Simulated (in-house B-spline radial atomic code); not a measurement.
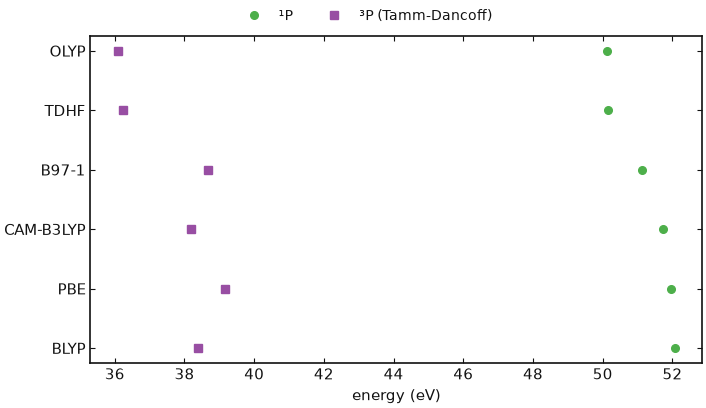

The closed-shell system Sb²¹⁺, [Ar] 3d10 4s2. All runs are linear response, non-relativistic, without spin-orbit coupling, computed with an in-house B-spline radial code. The plot shows the lowest ¹P (full response) and ³P (Tamm-Dancoff) excitations, 4s→4p, by B97-1, BLYP, CAM-B3LYP, OLYP, PBE and TDHF.

**How do the methods compare?**

The ¹P energy runs from 50.1 eV (OLYP) to 52.1 eV (BLYP), the ³P energy from 36.1 eV (OLYP) to 39.2 eV (PBE). The gap between the two (full singlet less Tamm-Dancoff triplet) is smallest for B97-1 (12.5 eV) and largest for OLYP (14.0 eV).

Time and hardware: 6 timed runs behind this took 0.4 to 0.7 s of wall time each (median 0.45 s), on one thread of AMD EPYC 9R45 (Zen 5). The hosts were shared, so the times are rough.
